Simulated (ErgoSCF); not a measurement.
**SF2 (sulfur difluoride): levels of theory compared**

Wanted: a comparison of 6 runs (HF/STO-3G, HF/def2-SVP, PBE0/def2-SVP, SVWN5/def2-SVP, B3LYP/6-311G**, B3LYP/def2-SVPD) of SF2 (sulfur difluoride). 

The results are computed with ErgoSCF 3.8.

## 1. Starting point

SF2: 3 atoms, total charge 0, spin state singlet. As SMILES, `FSF`. The coordinates come from a GFN2-xTB relaxation.

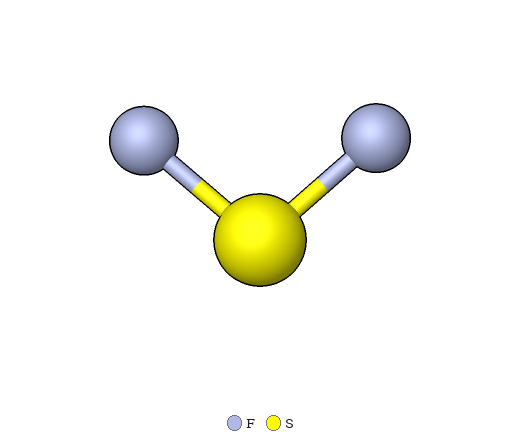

Viewed from a chosen angle; fluorine light blue, sulfur yellow.

## 2. The energy at HF/STO-3G (run 1)

Input file ergo.in:

```
set_nthreads(1)
charge = 0
tmpdir = "."
scf.output_mulliken_pop = 1
scf.max_number_of_iterations = 120
scf.use_diagonalization = 1
basis = "STO-3G"
molecule_inline
F    0.85933406   2.13826290   0.70877958
S   -1.18478269   0.24891473  -0.62047268
F    0.32544863  -2.38715873  -0.08830690
EOF
run "HF"
```

The basis set STO-3G is read from a file made from the Basis Set Exchange's data (not shown).

Started as:

```sh
$ ergo ergo.in
```

The program printed:

```text
[...]
INSC SCF_general constructor, number of basis functions: 19
[...]
INSC Energy   1 =       -580.99748510754
[...]
INDE E_LUMO =          0.35905052623
[...]
INSC Energy  10 =       -589.17398165737  ( diff     -0.000000000007390 )
[...]
RESC CONVERGED after  10 iterations.
RESC FINAL ENERGY:       -589.17398165737
[...]
INSC SCF: dipole_moment_x [atomic units] =      -0.25839510
INSC SCF: dipole_moment_y [atomic units] =       0.05423913
INSC SCF: dipole_moment_z [atomic units] =      -0.13532714
[...]
```

Run time: 0.6 s. Hardware: 1 thread of Intel Xeon 6975P-C (Granite Rapids), shared host; peak memory 0.26 GiB.

## 3. A single-point energy at HF/def2-SVP (run 2)

Input file molecule.xyz:

```xyz
3
F2S
F      0.454740     1.131520     0.375070
S     -0.626960     0.131720    -0.328340
F      0.172220    -1.263230    -0.046730
```

Input file run.inp:

```
# single point, F2S
set_nthreads(1)
molecule "molecule.xyz"
basis = "def2-SVP"
tmpdir = "."
scf.use_diagonalization = 1
scf.max_number_of_iterations = 120
scf.output_mulliken_pop = 1
run "HF"
```

The basis set def2-SVP is read from a file made from the Basis Set Exchange's data (not shown).

Started as:

```sh
$ ergo < run.inp
```

The program printed:

```text
[...]
INSC SCF_general constructor, number of basis functions: 46
[...]
INSC Energy   1 =       -325.88952172419
[...]
INDE E_LUMO =          0.09169989502
[...]
INSC Energy  14 =       -596.03238665428  ( diff     -0.000000000013756 )
[...]
RESC CONVERGED after  14 iterations.
RESC FINAL ENERGY:       -596.03238665428
[...]
INSC SCF: dipole_moment_x [atomic units] =      -0.73175080
INSC SCF: dipole_moment_y [atomic units] =       0.15348858
INSC SCF: dipole_moment_z [atomic units] =      -0.38324627
[...]
```

Wall time 3.3 s (1 thread of Intel Xeon 6975P-C (Granite Rapids), shared host); peak memory 0.26 GiB.

Run 3 isn't shown in full; the table further down has it.

## 4. A single-point energy at SVWN5/def2-SVP (run 4)

Input file job.ego:

```
# F2S, SVWN5
set_nthreads(1)
molecule_inline
F    0.85933406   2.13826290   0.70877958
S   -1.18478269   0.24891473  -0.62047268
F    0.32544863  -2.38715873  -0.08830690
EOF
tmpdir = "."
scf.output_mulliken_pop = 1
XC.radint = 1e-11
scf.use_diagonalization = 1
basis = "def2-SVP"
XC.sparse_mode = 0
spin_polarization = 0
XC.angint = 41
scf.max_number_of_iterations = 120
run "SVWN5"
```

The basis set def2-SVP is read from a file made from the Basis Set Exchange's data (not shown).

Started as:

```sh
$ ergo job.ego
```

The program printed:

```text
[...]
INSC SCF_general constructor, number of basis functions: 46
[...]
INSC Energy   1 =       -335.99118529446
[...]
INDE E_LUMO =         -0.11173170698
[...]
INSC Energy  14 =       -594.90343642440  ( diff     -0.000000000003638 )
[...]
RESC CONVERGED after  14 iterations.
RESC FINAL ENERGY:       -594.90343642440
[...]
INSC SCF: dipole_moment_x [atomic units] =      -0.47453906
INSC SCF: dipole_moment_y [atomic units] =       0.09947195
INSC SCF: dipole_moment_z [atomic units] =      -0.24854183
[...]
```

Wall time 2.5 s (1 thread of Intel Xeon 6975P-C (Granite Rapids), shared host); peak memory 0.26 GiB.

Run 5 isn't shown in full; the table further down has it.

## 5. The energy at B3LYP/def2-SVPD (run 6)

Input file input.ego:

```
# F2S, B3LYP-G
set_nthreads("env")
molecule_inline Angstrom
F  0.454740 1.131520 0.375070
S  -0.626960 0.131720 -0.328340
F  0.172220 -1.263230 -0.046730
EOF
scf.output_mulliken_pop = 1
scf.use_diagonalization = 1
XC.angint = 41
XC.sparse_mode = 0
basis = "def2-SVPD"
scf.max_number_of_iterations = 120
tmpdir = "."
spin_polarization = 0
XC.radint = 1e-11
run "B3LYP-G"
```

The basis set def2-SVPD is read from a file made from the Basis Set Exchange's data (not shown).

Started as:

```sh
$ ergo input.ego
```

The program printed:

```text
[...]
INDF Weighted mixed functional:
[...]
INSC Energy   1 =       -257.10040942984
[...]
INDE E_LUMO =         -0.09666517624
[...]
INSC Energy  13 =       -597.56930329770  ( diff     -0.000000000078899 )
[...]
RESC CONVERGED after  13 iterations.
RESC FINAL ENERGY:       -597.56930329770
[...]
INSC SCF: dipole_moment_x [atomic units] =      -0.47429127
INSC SCF: dipole_moment_y [atomic units] =       0.09938475
INSC SCF: dipole_moment_z [atomic units] =      -0.24841597
[...]
```

Wall time 14 s (1 thread of Intel Xeon 6975P-C (Granite Rapids), shared host); peak memory 0.26 GiB.

## 6. Overview of the runs

```
run            level  integration grid  radint  energy (Eh)  dipole moment (D)  wall time
  1        HF/STO-3G                 –       –  -589.173982               0.75      0.6 s
  2      HF/def2-SVP                 –       –  -596.032387               2.14      3.3 s
  3    PBE0/def2-SVP             Turbo   1e-11  -597.192555               1.59      4.5 s
  4   SVWN5/def2-SVP             Turbo   1e-11  -594.903436               1.38      2.5 s
  5   B3LYP/6-311G**             Turbo   1e-11  -597.884749               1.73      7.2 s
  6  B3LYP/def2-SVPD             Turbo   1e-11  -597.569303               1.38       14 s
```

## 7. Outcome

| quantity | value |
| --- | --- |
| run 6: total energy | -597.56930 Eh |
| run 6: dipole moment | 1.38 D |

In words: The dipole moment (its size) runs from 0.75 D (HF/STO-3G) to 2.14 D (HF/def2-SVP). Totals of different functionals can't be ranked against each other. In run 1 the basis is minimal, so the values are rough. All runs together took 32 s, the longest 14 s.
